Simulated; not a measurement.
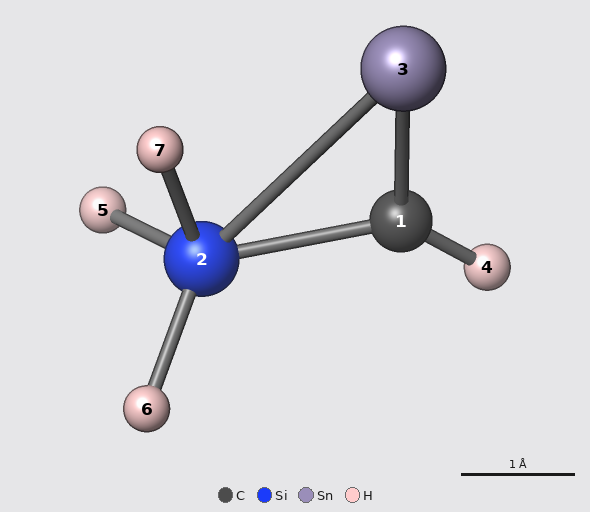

The atoms are numbered. The computed structure is the end point of a PBE0-D4/def2-TZVP optimisation. No frequency run is at hand to confirm it as a minimum.

Estimate the angles Si2–C1–Sn3, Si2–C1–H4, Sn3–C1–H4, C1–Si2–Sn3, C1–Si2–H5, C1–Si2–H7, Sn3–Si2–H5, Sn3–Si2–H7, H5–Si2–H6, H5–Si2–H7, C1–Sn3–Si2.

| angle | degrees |
| --- | --- |
| Si2–C1–Sn3 | 96.5 |
| Si2–C1–H4 | 130.0 |
| Sn3–C1–H4 | 133.5 |
| C1–Si2–Sn3 | 44.6 |
| C1–Si2–H5 | 119.9 |
| C1–Si2–H7 | 98.0 |
| Sn3–Si2–H5 | 125.2 |
| Sn3–Si2–H7 | 53.5 |
| H5–Si2–H6 | 107.7 |
| H5–Si2–H7 | 104.1 |
| C1–Sn3–Si2 | 39.0 |

The PBE0-D4/def2-TZVP run behind this (7 atoms in its input) took 24 s of wall time on 2 threads of Arm Neoverse V1. The host was shared with other jobs. The program was a development build.
